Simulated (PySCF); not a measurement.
## C6H5FOS2: NMR shielding calculation

C6H5FOS2, SMILES CSc1cc(=S)cc(F)o1, computed with GIAO mPW1PW91/pcSseg-1 NMR shielding, non-relativistic, IEF-PCM acetonitrile (PySCF 2.14.0).

The geometry comes from this level: GFN2-xTB. Figures and captions count atoms from 1; the log counts them from 0 in places.

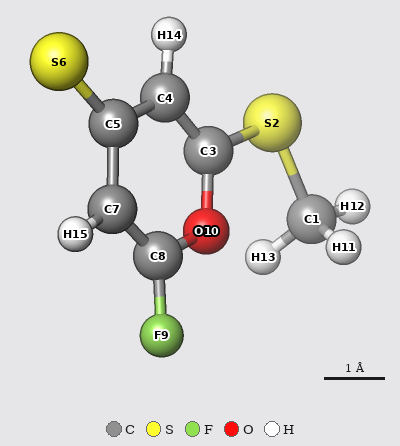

Figure 1. The structure as given in the input (ball-and-stick view, seen at a tilt; atoms are numbered from 1 in the order of the input).

### The input
```
{"job": {"xc": "mPW1PW91", "basis": "pcSseg-1", "solvent": "acetonitrile", "kind": "nmr", "pop": false}, "charge": 0, "multiplicity": 1}
C      2.853647    -0.351511    -0.138848
S      1.943999     1.168067     0.266066
C      0.296318     0.593548     0.280001
C     -0.763258     1.394819     0.543129
C     -2.095360     0.875039     0.542983
S     -3.419190     1.803568     0.856115
C     -2.199622    -0.533813     0.246735
C     -1.083050    -1.226069     0.002116
F     -1.058496    -2.526038    -0.281465
O      0.167236    -0.731266     0.003443
H      2.683571    -1.096307     0.631918
H      3.901323    -0.070719    -0.166180
H      2.537247    -0.719868    -1.109373
H     -0.604066     2.438148     0.756026
H     -3.164713    -1.009607     0.225582
```

The first line tells a small driver script what to run in PySCF; the rest is the geometry in Å.

Machine: 1 CPU thread, shared host.

Command:
```bash
OMP_NUM_THREADS=1 python <driver script> task.json out
```

### What the program printed
```
coarse grid: 15040 points
cycle   1  E = -1202.7208755516  dE =  1.935e+00  |g| = 7.482e-01  |ddm| = 4.050e+00
cycle   2  E = -1202.5397473281  dE =  1.811e-01  |g| = 1.172e+00  |ddm| = 1.711e+00
cycle   3  E = -1202.8464632858  dE = -3.067e-01  |g| = 1.375e-01  |ddm| = 1.125e+00
cycle   4  E = -1202.8493064727  dE = -2.843e-03  |g| = 8.342e-02  |ddm| = 1.880e-01
cycle   5  E = -1202.8507033147  dE = -1.397e-03  |g| = 1.408e-02  |ddm| = 7.116e-02
cycle   6  E = -1202.8507407737  dE = -3.746e-05  |g| = 5.267e-03  |ddm| = 1.769e-02
cycle   7  E = -1202.8507474390  dE = -6.665e-06  |g| = 1.752e-03  |ddm| = 7.282e-03
final grid: 140416 points
cycle   8  E = -1202.9312756397  dE = -2.658e-05  |g| = 1.056e-02  |ddm| = 3.119e-02
cycle   9  E = -1202.9312342912  dE =  4.135e-05  |g| = 1.692e-02  |ddm| = 2.548e-02
cycle  10  E = -1202.9313002970  dE = -6.601e-05  |g| = 1.452e-03  |ddm| = 1.676e-02
cycle  11  E = -1202.9313008156  dE = -5.186e-07  |g| = 2.564e-04  |ddm| = 1.571e-03
cycle  12  E = -1202.9313008283  dE = -1.271e-08  |g| = 1.400e-04  |ddm| = 3.678e-04
cycle  13  E = -1202.9313008331  dE = -4.812e-09  |g| = 3.023e-05  |ddm| = 1.588e-04
cycle  14  E = -1202.9313008333  dE = -1.737e-10  |g| = 9.749e-06  |ddm| = 2.706e-05
```

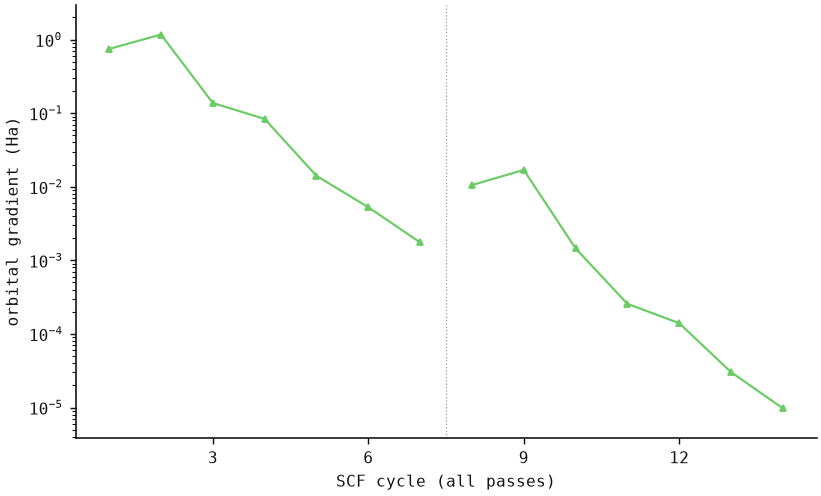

Figure 2. Convergence of the self-consistent field: orbital gradient against the SCF cycle. The dotted line marks the change from a coarse to the final integration grid. The first 7 cycles use a coarse grid, the final grid takes over at cycle 8, and the field converges after 14 cycles in all.

```
converged SCF energy = -1202.9313008333

GIAO shielding tensors (ppm)
atom      isotropic    diamagn.    paramagn.     s11        s22        s33       span
  0 C      167.511     250.370     -82.860    156.176    162.114    184.242     28.066
  1 S      451.690    1056.134    -604.443    265.244    378.996    710.831    445.587
  2 C       13.161     256.482    -243.321    -67.761     14.707     92.537    160.297
  3 C       58.383     251.605    -193.222    -35.530     73.133    137.546    173.076
  4 C      -22.080     257.135    -279.215   -151.125    -69.039    153.924    305.049
  5 S       68.517    1055.843    -987.325   -449.750     72.691    582.610   1032.360
  6 C       75.588     254.459    -178.871     11.949     75.283    139.533    127.584
  7 C       12.255     247.770    -235.515    -65.770     42.633     59.901    125.672
  8 F      257.339     472.866    -215.527    207.078    269.760    295.179     88.101
  9 O       80.703     405.101    -324.397    -42.898     21.308    263.701    306.599
 10 H       28.814      29.700      -0.886     23.847     26.890     35.705     11.858
 11 H       29.215      26.691       2.524     24.092     26.018     37.535     13.443
 12 H       28.815      30.085      -1.270     23.846     26.893     35.704     11.858
 13 H       24.395      31.673      -7.278     20.977     21.913     30.295      9.318
 14 H       24.859      29.891      -5.031     21.428     24.563     28.587      7.159
```

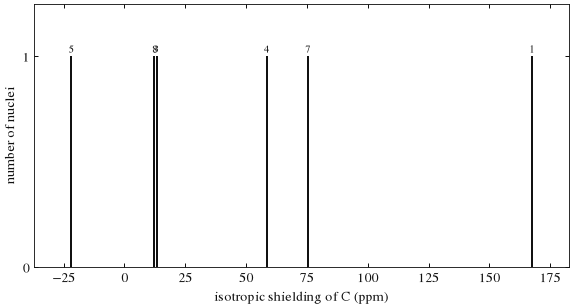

Figure 3. Isotropic shieldings of the carbon nuclei in this fixed geometry, labelled by atom number; shielding grows to the right, so chemical shift grows to the left. The least shielded is C5 (−22.1 ppm), the most shielded C1 (167.5 ppm).

### Summary

- outcome: converged
- total energy: −1202.931301 hartree
- HOMO: −6.50 eV
- LUMO: −2.19 eV
- dipole moment: 8.61 D
- isotropic shielding, C: −22.1 to 167.5 ppm
- isotropic shielding, S: 68.5 to 451.7 ppm
- isotropic shielding, F: 257.3 ppm
- isotropic shielding, O: 80.7 ppm
- isotropic shielding, H: 24.4 to 29.2 ppm
- wall time: 54 s
- peak memory: 1.1 GiB

Hardware: one thread of Arm Neoverse N1. The machine was shared with other jobs.
